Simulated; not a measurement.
# Ionisation energy of 1T-CdBr₂ monolayer

1T-CdBr₂ monolayer between vacuum on both sides (PBE-D3(BJ), 12 × 12 k-points in the plane). The curve is the electrostatic potential energy of an electron, averaged over planes parallel to the surface; zero is the valence edge.

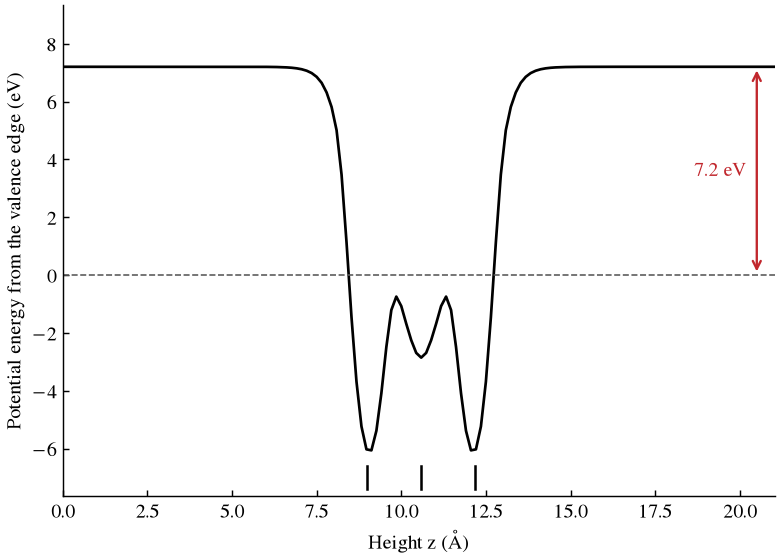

Away from the layers the potential is flat, and its height above the valence edge is the ionisation energy: 7.2 eV on both faces. The ticks at the foot mark the three atomic layers, 3.2 Å from the first to the last. Near the atoms the curve depends on how their cores are smoothed; only its flat parts count here. PBE puts the valence edge too high as a rule, so measured ionisation energies tend to be larger.

Unless a measurement is named, the values are calculated.

Cost of the run (SCF, bands and DOS, PBE-D3(BJ), CdBr2, 3 atoms, k-mesh 12×12×1, cutoff 420 eV): 11 s of wall time on 4 threads of Arm Neoverse V1, shared host.
